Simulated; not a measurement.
Molecular dynamics, with input and output: CH8FNSi3 (part 1 of 3)

- system: CH8FNSi3
- method: RKS PBE0/STO-3G

It belongs to a series of runs on one base structure; here: dynamics from the highest image of the converged band. Figures and captions count atoms from 1; the log counts them from 0 in places.

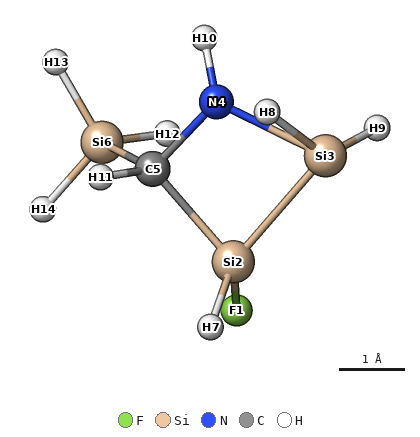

Figure 1. The starting structure (ball-and-stick view, seen at a tilt; atoms are numbered from 1 in the order of the input).

## Input file
```yaml
crystal:
  periodic: [false, false, false]
  atoms:
    - { symbol: F, position_ang: [-2.521579, 0.474873, 0.267502] }
    - { symbol: Si, position_ang: [-1.087918, 1.258659, 0.046155] }
    - { symbol: Si, position_ang: [0.448758, 1.487538, 1.688531] }
    - { symbol: "N", position_ang: [1.250606, 0.33423, 0.414287] }
    - { symbol: C, position_ang: [0.239202, 0.08351, -0.679446] }
    - { symbol: Si, position_ang: [-0.243098, -1.733458, -0.830746] }
    - { symbol: H, position_ang: [-1.359938, 2.378674, -0.841492] }
    - { symbol: H, position_ang: [1.687757, 1.65665, 0.770343] }
    - { symbol: H, position_ang: [0.098573, 0.681479, 2.863534] }
    - { symbol: H, position_ang: [1.950507, -0.419314, 0.603453] }
    - { symbol: H, position_ang: [0.620787, 0.418235, -1.660357] }
    - { symbol: H, position_ang: [-0.791171, -2.216775, 0.413552] }
    - { symbol: H, position_ang: [0.919648, -2.528845, -1.151145] }
    - { symbol: H, position_ang: [-1.225135, -1.904657, -1.875271] }
basis:
  gaussian: { orbitals: STO-3G }
hamiltonian:
  xc: pbe0
md:
  timestep: 0.5
  n_steps: 88
  ensemble: nve
  temperature: 300.0
  initial_velocities: maxwell_boltzmann
  seed: 9586
```

Hardware: 1 thread of Intel Xeon @ 2.50GHz (Skylake/Cascade Lake), 96 GiB of memory available, shared host.

Run as:
```bash
dft run input.yaml --threads 1 --pin off --max-ram 2048MiB --backend cpu --events-out ev --progress --plain --runs-dir out
```

## Output
```
Engine: dft, x86_64-unknown-linux-gnu
Functional definition: PBE0
  parameter a = 0.25
  parameter kappa = 0.804
  parameter beta = 0.06672455060314922
  exchange = (1 - a)*pbe_x(kappa = kappa, mu = beta*pi^2/3) + a*exact_x
  correlation = pbe_c(beta = beta)
691 factors; integrals over basis functions are off by at most 1.1e-5 eV
mean field evaluation 1: about -28641.3012 eV, gradient 2.7e1 eV
mean field evaluation 2: about -28639.3244 eV, gradient 3.9e1 eV
mean field evaluation 4: about -28643.9701 eV, gradient 1.8e0 eV
mean field evaluation 8: about -28643.9577 eV, gradient 9.0e-2 eV
mean field -28643.95772311 eV, -1052.6460307524 hartree, gradient 3.9e-5 eV, S^2 0.000000; 0 other end points of the search recorded, 0 dependent functions left out
the calculation of the forces begins
reference -28643.95774229 eV, -1052.6460314573 hartree; 36, 36 occupied and 14, 14 virtual orbitals, 691 factors
md step     0: t =     0.00 fs  T =   300.0 K  F+E_penalty+E_count = -28643.95772311 eV  E_kin = 0.465336 eV  conserved = -28643.49238711 eV  (24 SCF iters)
these checks for a lower state are left out or cut short: starts, cluster_reference, orbital_swaps, neighbouring_geometries, increment
691 factors; integrals over basis functions are off by at most 1.2e-5 eV
mean field evaluation 16: about -28643.9704 eV, gradient 5.9e-1 eV
mean field -28643.94775969 eV, -1052.6456646034 hartree, gradient 1.2e-5 eV, S^2 0.000000; 0 other end points of the search recorded, 0 dependent functions left out
the calculation of the forces begins
reference -28643.94777890 eV, -1052.6456653093 hartree; 36, 36 occupied and 14, 14 virtual orbitals, 691 factors
md step     1: t =     0.50 fs  T =   293.7 K  F+E_penalty+E_count = -28643.94775969 eV  E_kin = 0.455550 eV  conserved = -28643.49220952 eV  (29 SCF iters)
[... from here on the SCF iterations and repeated set-up lines of each step are left out, up to the last step ...]
md step     2: t =     1.00 fs  T =   276.0 K  F+E_penalty+E_count = -28643.91994308 eV  E_kin = 0.428120 eV  conserved = -28643.49182332 eV  (29 SCF iters)
md step     3: t =     1.50 fs  T =   250.7 K  F+E_penalty+E_count = -28643.88020468 eV  E_kin = 0.388868 eV  conserved = -28643.49133681 eV  (29 SCF iters)
md step     4: t =     2.00 fs  T =   222.6 K  F+E_penalty+E_count = -28643.83613468 eV  E_kin = 0.345273 eV  conserved = -28643.49086178 eV  (29 SCF iters)
md step     5: t =     2.50 fs  T =   196.5 K  F+E_penalty+E_count = -28643.79521376 eV  E_kin = 0.304725 eV  conserved = -28643.49048906 eV  (22 SCF iters)
md step     6: t =     3.00 fs  T =   176.0 K  F+E_penalty+E_count = -28643.76334058 eV  E_kin = 0.273062 eV  conserved = -28643.49027830 eV  (22 SCF iters)
md step     7: t =     3.50 fs  T =   163.5 K  F+E_penalty+E_count = -28643.74385930 eV  E_kin = 0.253604 eV  conserved = -28643.49025484 eV  (22 SCF iters)
md step     8: t =     4.00 fs  T =   159.1 K  F+E_penalty+E_count = -28643.73716365 eV  E_kin = 0.246758 eV  conserved = -28643.49040529 eV  (22 SCF iters)
md step     9: t =     4.50 fs  T =   161.3 K  F+E_penalty+E_count = -28643.74089408 eV  E_kin = 0.250208 eV  conserved = -28643.49068579 eV  (21 SCF iters)
md step    10: t =     5.00 fs  T =   167.4 K  F+E_penalty+E_count = -28643.75065742 eV  E_kin = 0.259632 eV  conserved = -28643.49102531 eV  (22 SCF iters)
md step    11: t =     5.50 fs  T =   174.0 K  F+E_penalty+E_count = -28643.76116763 eV  E_kin = 0.269829 eV  conserved = -28643.49133911 eV  (28 SCF iters)
md step    12: t =     6.00 fs  T =   178.0 K  F+E_penalty+E_count = -28643.76759876 eV  E_kin = 0.276053 eV  conserved = -28643.49154567 eV  (28 SCF iters)
md step    13: t =     6.50 fs  T =   177.5 K  F+E_penalty+E_count = -28643.76686612 eV  E_kin = 0.275278 eV  conserved = -28643.49158810 eV  (28 SCF iters)
md step    14: t =     7.00 fs  T =   172.2 K  F+E_penalty+E_count = -28643.75851123 eV  E_kin = 0.267064 eV  conserved = -28643.49144756 eV  (28 SCF iters)
md step    15: t =     7.50 fs  T =   163.6 K  F+E_penalty+E_count = -28643.74496258 eV  E_kin = 0.253812 eV  conserved = -28643.49115039 eV  (28 SCF iters)
md step    16: t =     8.00 fs  T =   154.9 K  F+E_penalty+E_count = -28643.73110305 eV  E_kin = 0.240346 eV  conserved = -28643.49075731 eV  (28 SCF iters)
md step    17: t =     8.50 fs  T =   150.2 K  F+E_penalty+E_count = -28643.72328292 eV  E_kin = 0.232931 eV  conserved = -28643.49035210 eV  (28 SCF iters)
md step    18: t =     9.00 fs  T =   153.4 K  F+E_penalty+E_count = -28643.72800153 eV  E_kin = 0.237979 eV  conserved = -28643.49002220 eV  (24 SCF iters)
md step    19: t =     9.50 fs  T =   168.1 K  F+E_penalty+E_count = -28643.75055007 eV  E_kin = 0.260709 eV  conserved = -28643.48984066 eV  (28 SCF iters)
md step    20: t =    10.00 fs  T =   196.0 K  F+E_penalty+E_count = -28643.79392683 eV  E_kin = 0.304084 eV  conserved = -28643.48984316 eV  (28 SCF iters)
md step    21: t =    10.50 fs  T =   237.5 K  F+E_penalty+E_count = -28643.85833820 eV  E_kin = 0.368317 eV  conserved = -28643.49002119 eV  (28 SCF iters)
md step    22: t =    11.00 fs  T =   290.8 K  F+E_penalty+E_count = -28643.94140002 eV  E_kin = 0.451069 eV  conserved = -28643.49033119 eV  (28 SCF iters)
md step    23: t =    11.50 fs  T =   353.4 K  F+E_penalty+E_count = -28644.03886583 eV  E_kin = 0.548141 eV  conserved = -28643.49072531 eV  (26 SCF iters)
md step    24: t =    12.00 fs  T =   421.8 K  F+E_penalty+E_count = -28644.14547953 eV  E_kin = 0.654317 eV  conserved = -28643.49116291 eV  (26 SCF iters)
md step    25: t =    12.50 fs  T =   492.6 K  F+E_penalty+E_count = -28644.25574198 eV  E_kin = 0.764158 eV  conserved = -28643.49158439 eV  (26 SCF iters)
md step    26: t =    13.00 fs  T =   562.9 K  F+E_penalty+E_count = -28644.36490986 eV  E_kin = 0.873059 eV  conserved = -28643.49185060 eV  (25 SCF iters)
md step    27: t =    13.50 fs  T =   631.3 K  F+E_penalty+E_count = -28644.47095713 eV  E_kin = 0.979222 eV  conserved = -28643.49173562 eV  (25 SCF iters)
md step    28: t =    14.00 fs  T =   700.3 K  F+E_penalty+E_count = -28644.57740474 eV  E_kin = 1.086275 eV  conserved = -28643.49113003 eV  (25 SCF iters)
md step    29: t =    14.50 fs  T =   776.1 K  F+E_penalty+E_count = -28644.69417088 eV  E_kin = 1.203803 eV  conserved = -28643.49036808 eV  (25 SCF iters)
md step    30: t =    15.00 fs  T =   865.0 K  F+E_penalty+E_count = -28644.83207162 eV  E_kin = 1.341763 eV  conserved = -28643.49030818 eV  (25 SCF iters)
md step    31: t =    15.50 fs  T =   967.0 K  F+E_penalty+E_count = -28644.99141607 eV  E_kin = 1.499896 eV  conserved = -28643.49151979 eV  (25 SCF iters)
md step    32: t =    16.00 fs  T =  1071.3 K  F+E_penalty+E_count = -28645.15526801 eV  E_kin = 1.661743 eV  conserved = -28643.49352540 eV  (25 SCF iters)
md step    33: t =    16.50 fs  T =  1161.4 K  F+E_penalty+E_count = -28645.29662160 eV  E_kin = 1.801406 eV  conserved = -28643.49521515 eV  (25 SCF iters)
md step    34: t =    17.00 fs  T =  1223.5 K  F+E_penalty+E_count = -28645.39364318 eV  E_kin = 1.897749 eV  conserved = -28643.49589465 eV  (25 SCF iters)
md step    35: t =    17.50 fs  T =  1253.0 K  F+E_penalty+E_count = -28645.43915554 eV  E_kin = 1.943503 eV  conserved = -28643.49565249 eV  (25 SCF iters)
md step    36: t =    18.00 fs  T =  1253.5 K  F+E_penalty+E_count = -28645.43932013 eV  E_kin = 1.944369 eV  conserved = -28643.49495159 eV  (25 SCF iters)
md step    37: t =    18.50 fs  T =  1233.1 K  F+E_penalty+E_count = -28645.40689085 eV  E_kin = 1.912715 eV  conserved = -28643.49417615 eV  (23 SCF iters)
md step    38: t =    19.00 fs  T =  1200.4 K  F+E_penalty+E_count = -28645.35547886 eV  E_kin = 1.862000 eV  conserved = -28643.49347875 eV  (26 SCF iters)
md step    39: t =    19.50 fs  T =  1163.2 K  F+E_penalty+E_count = -28645.29715189 eV  E_kin = 1.804293 eV  conserved = -28643.49285855 eV  (26 SCF iters)
md step    40: t =    20.00 fs  T =  1128.2 K  F+E_penalty+E_count = -28645.24232942 eV  E_kin = 1.750033 eV  conserved = -28643.49229624 eV  (26 SCF iters)
md step    41: t =    20.50 fs  T =  1101.2 K  F+E_penalty+E_count = -28645.19998304 eV  E_kin = 1.708133 eV  conserved = -28643.49184987 eV  (25 SCF iters)
md step    42: t =    21.00 fs  T =  1086.3 K  F+E_penalty+E_count = -28645.17672132 eV  E_kin = 1.685050 eV  conserved = -28643.49167173 eV  (25 SCF iters)
md step    43: t =    21.50 fs  T =  1084.7 K  F+E_penalty+E_count = -28645.17447731 eV  E_kin = 1.682516 eV  conserved = -28643.49196163 eV  (26 SCF iters)
md step    44: t =    22.00 fs  T =  1092.6 K  F+E_penalty+E_count = -28645.18764606 eV  E_kin = 1.694797 eV  conserved = -28643.49284935 eV  (26 SCF iters)
md step    45: t =    22.50 fs  T =  1100.7 K  F+E_penalty+E_count = -28645.20153972 eV  E_kin = 1.707349 eV  conserved = -28643.49419116 eV  (25 SCF iters)
md step    46: t =    23.00 fs  T =  1095.6 K  F+E_penalty+E_count = -28645.19481972 eV  E_kin = 1.699340 eV  conserved = -28643.49547928 eV  (26 SCF iters)
md step    47: t =    23.50 fs  T =  1065.0 K  F+E_penalty+E_count = -28645.14777780 eV  E_kin = 1.651949 eV  conserved = -28643.49582835 eV  (25 SCF iters)
md step    48: t =    24.00 fs  T =  1006.6 K  F+E_penalty+E_count = -28645.05578305 eV  E_kin = 1.561328 eV  conserved = -28643.49445521 eV  (25 SCF iters)
md step    49: t =    24.50 fs  T =   933.9 K  F+E_penalty+E_count = -28644.94026228 eV  E_kin = 1.448631 eV  conserved = -28643.49163145 eV  (25 SCF iters)
md step    50: t =    25.00 fs  T =   873.0 K  F+E_penalty+E_count = -28644.84337303 eV  E_kin = 1.354170 eV  conserved = -28643.48920347 eV  (25 SCF iters)
md step    51: t =    25.50 fs  T =   845.6 K  F+E_penalty+E_count = -28644.80079515 eV  E_kin = 1.311643 eV  conserved = -28643.48915250 eV  (25 SCF iters)
md step    52: t =    26.00 fs  T =   852.5 K  F+E_penalty+E_count = -28644.81370843 eV  E_kin = 1.322390 eV  conserved = -28643.49131800 eV  (25 SCF iters)
md step    53: t =    26.50 fs  T =   874.5 K  F+E_penalty+E_count = -28644.85024826 eV  E_kin = 1.356509 eV  conserved = -28643.49373955 eV  (25 SCF iters)
md step    54: t =    27.00 fs  T =   888.6 K  F+E_penalty+E_count = -28644.87320247 eV  E_kin = 1.378340 eV  conserved = -28643.49486217 eV  (26 SCF iters)
md step    55: t =    27.50 fs  T =   882.6 K  F+E_penalty+E_count = -28644.86361166 eV  E_kin = 1.369059 eV  conserved = -28643.49455252 eV  (27 SCF iters)
md step    56: t =    28.00 fs  T =   857.9 K  F+E_penalty+E_count = -28644.82422101 eV  E_kin = 1.330718 eV  conserved = -28643.49350328 eV  (24 SCF iters)
md step    57: t =    28.50 fs  T =   823.7 K  F+E_penalty+E_count = -28644.77011558 eV  E_kin = 1.277719 eV  conserved = -28643.49239694 eV  (27 SCF iters)
md step    58: t =    29.00 fs  T =   790.9 K  F+E_penalty+E_count = -28644.71840490 eV  E_kin = 1.226825 eV  conserved = -28643.49158015 eV  (27 SCF iters)
md step    59: t =    29.50 fs  T =   767.8 K  F+E_penalty+E_count = -28644.68212410 eV  E_kin = 1.190942 eV  conserved = -28643.49118204 eV  (27 SCF iters)
md step    60: t =    30.00 fs  T =   758.6 K  F+E_penalty+E_count = -28644.66785831 eV  E_kin = 1.176659 eV  conserved = -28643.49119918 eV  (27 SCF iters)
md step    61: t =    30.50 fs  T =   763.2 K  F+E_penalty+E_count = -28644.67548478 eV  E_kin = 1.183891 eV  conserved = -28643.49159346 eV  (27 SCF iters)
md step    62: t =    31.00 fs  T =   777.7 K  F+E_penalty+E_count = -28644.69867862 eV  E_kin = 1.206369 eV  conserved = -28643.49230950 eV  (27 SCF iters)
md step    63: t =    31.50 fs  T =   794.7 K  F+E_penalty+E_count = -28644.72587087 eV  E_kin = 1.232629 eV  conserved = -28643.49324188 eV  (27 SCF iters)
md step    64: t =    32.00 fs  T =   804.6 K  F+E_penalty+E_count = -28644.74212625 eV  E_kin = 1.247957 eV  conserved = -28643.49416889 eV  (27 SCF iters)
md step    65: t =    32.50 fs  T =   798.2 K  F+E_penalty+E_count = -28644.73282771 eV  E_kin = 1.238122 eV  conserved = -28643.49470619 eV  (26 SCF iters)
md step    66: t =    33.00 fs  T =   770.6 K  F+E_penalty+E_count = -28644.68966703 eV  E_kin = 1.195271 eV  conserved = -28643.49439555 eV  (26 SCF iters)
md step    67: t =    33.50 fs  T =   724.8 K  F+E_penalty+E_count = -28644.61735663 eV  E_kin = 1.124317 eV  conserved = -28643.49303933 eV  (25 SCF iters)
md step    68: t =    34.00 fs  T =   673.5 K  F+E_penalty+E_count = -28644.53589401 eV  E_kin = 1.044696 eV  conserved = -28643.49119771 eV  (26 SCF iters)
md step    69: t =    34.50 fs  T =   633.0 K  F+E_penalty+E_count = -28644.47199138 eV  E_kin = 0.981915 eV  conserved = -28643.49007625 eV  (26 SCF iters)
md step    70: t =    35.00 fs  T =   613.2 K  F+E_penalty+E_count = -28644.44168086 eV  E_kin = 0.951165 eV  conserved = -28643.49051593 eV  (25 SCF iters)
md step    71: t =    35.50 fs  T =   610.1 K  F+E_penalty+E_count = -28644.43847096 eV  E_kin = 0.946388 eV  conserved = -28643.49208287 eV  (27 SCF iters)
md step    72: t =    36.00 fs  T =   609.6 K  F+E_penalty+E_count = -28644.43919151 eV  E_kin = 0.945602 eV  conserved = -28643.49358977 eV  (27 SCF iters)
md step    73: t =    36.50 fs  T =   597.4 K  F+E_penalty+E_count = -28644.42080220 eV  E_kin = 0.926575 eV  conserved = -28643.49422708 eV  (26 SCF iters)
md step    74: t =    37.00 fs  T =   566.5 K  F+E_penalty+E_count = -28644.37261557 eV  E_kin = 0.878659 eV  conserved = -28643.49395617 eV  (27 SCF iters)
md step    75: t =    37.50 fs  T =   518.9 K  F+E_penalty+E_count = -28644.29792387 eV  E_kin = 0.804831 eV  conserved = -28643.49309261 eV  (24 SCF iters)
md step    76: t =    38.00 fs  T =   462.6 K  F+E_penalty+E_count = -28644.20954127 eV  E_kin = 0.717551 eV  conserved = -28643.49199008 eV  (27 SCF iters)
md step    77: t =    38.50 fs  T =   408.3 K  F+E_penalty+E_count = -28644.12431483 eV  E_kin = 0.633357 eV  conserved = -28643.49095751 eV  (27 SCF iters)
md step    78: t =    39.00 fs  T =   366.4 K  F+E_penalty+E_count = -28644.05851918 eV  E_kin = 0.568348 eV  conserved = -28643.49017147 eV  (27 SCF iters)
md step    79: t =    39.50 fs  T =   344.8 K  F+E_penalty+E_count = -28644.02455263 eV  E_kin = 0.534759 eV  conserved = -28643.48979342 eV  (27 SCF iters)
md step    80: t =    40.00 fs  T =   347.1 K  F+E_penalty+E_count = -28644.02835565 eV  E_kin = 0.538454 eV  conserved = -28643.48990150 eV  (27 SCF iters)
md step    81: t =    40.50 fs  T =   372.3 K  F+E_penalty+E_count = -28644.06800109 eV  E_kin = 0.577467 eV  conserved = -28643.49053445 eV  (27 SCF iters)
md step    82: t =    41.00 fs  T =   414.1 K  F+E_penalty+E_count = -28644.13380596 eV  E_kin = 0.642315 eV  conserved = -28643.49149137 eV  (26 SCF iters)
md step    83: t =    41.50 fs  T =   463.6 K  F+E_penalty+E_count = -28644.21149923 eV  E_kin = 0.719149 eV  conserved = -28643.49235026 eV  (26 SCF iters)
md step    84: t =    42.00 fs  T =   513.3 K  F+E_penalty+E_count = -28644.28870088 eV  E_kin = 0.796125 eV  conserved = -28643.49257627 eV  (26 SCF iters)
md step    85: t =    42.50 fs  T =   561.3 K  F+E_penalty+E_count = -28644.36257324 eV  E_kin = 0.870615 eV  conserved = -28643.49195829 eV  (27 SCF iters)
md step    86: t =    43.00 fs  T =   613.2 K  F+E_penalty+E_count = -28644.44217389 eV  E_kin = 0.951083 eV  conserved = -28643.49109108 eV  (26 SCF iters)
md step    87: t =    43.50 fs  T =   675.9 K  F+E_penalty+E_count = -28644.53942674 eV  E_kin = 1.048342 eV  conserved = -28643.49108488 eV  (26 SCF iters)
these checks for a lower state are left out or cut short: starts, cluster_reference, orbital_swaps, neighbouring_geometries, increment
694 factors; integrals over basis functions are off by at most 2.6e-5 eV
mean field -28644.65372938 eV, -1052.6716085110 hartree, gradient 1.9e-5 eV, S^2 0.000000; 0 other end points of the search recorded, 0 dependent functions left out
the calculation of the forces begins
reference -28644.65374831 eV, -1052.6716092069 hartree; 36, 36 occupied and 14, 14 virtual orbitals, 694 factors
694 factors; integrals over basis functions are off by at most 2.6e-5 eV
mean field evaluation 704: about -28644.6537 eV, gradient 4.7e-5 eV
mean field -28644.65372938 eV, -1052.6716085110 hartree, gradient 1.9e-5 eV, S^2 0.000000; 1 other end points of the search recorded, 0 dependent functions left out
the calculation of the forces begins
reference -28644.65374831 eV, -1052.6716092069 hartree; 36, 36 occupied and 14, 14 virtual orbitals, 694 factors
md step    88: t =    44.00 fs  T =   748.7 K  F+E_penalty+E_count = -28644.65372938 eV  E_kin = 1.161365 eV  conserved = -28643.49236414 eV  (24 SCF iters)
```

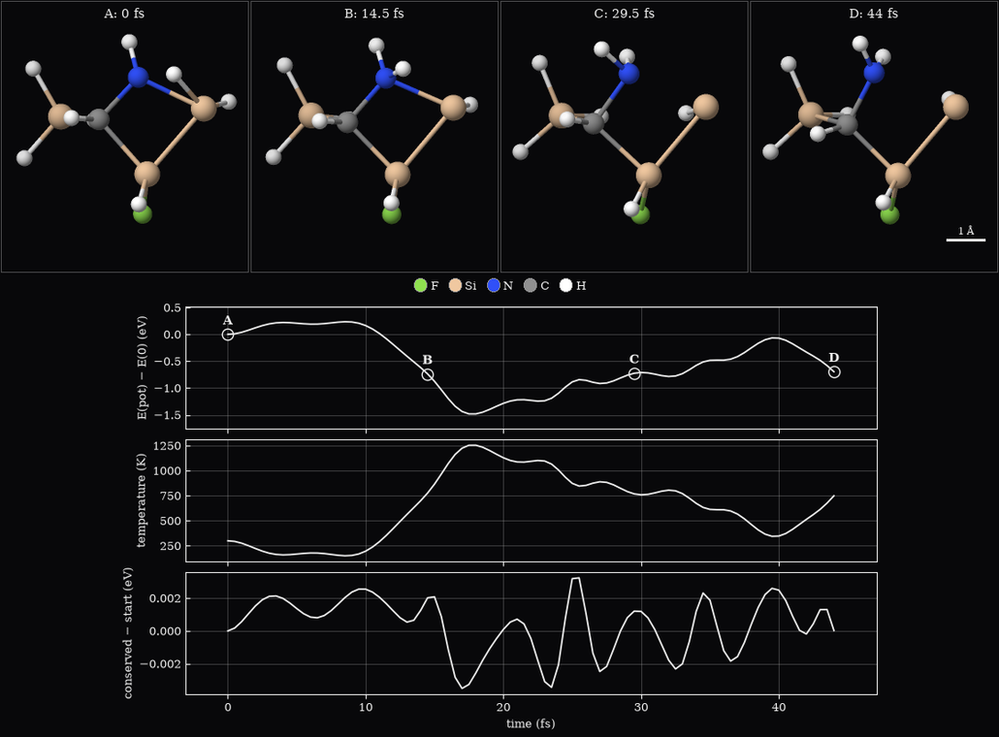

Figure 2. Frames of the molecular dynamics (ball-and-stick, seen at a tilt) above the curves, on which the letters mark them. The trajectory kept here has 89 frames over 44 fs. The temperature starts at 300 K, ranges from 150 to 1254 K and averages 712 K over the second half. The potential energy ends 0.696 eV below its first value. The conserved quantity stays within 0.0067 eV. After an unweighted best fit of the last frame on the first, the root-mean-square displacement is 0.55 Å, and H8 has moved furthest (1.52 Å).

The PBE0/STO-3G dynamics run behind this (14 atoms in its input) took 7.3 min of wall time on one thread of Intel Xeon Platinum 8259CL (Skylake/Cascade Lake). The machine was shared, and the program was a development build.
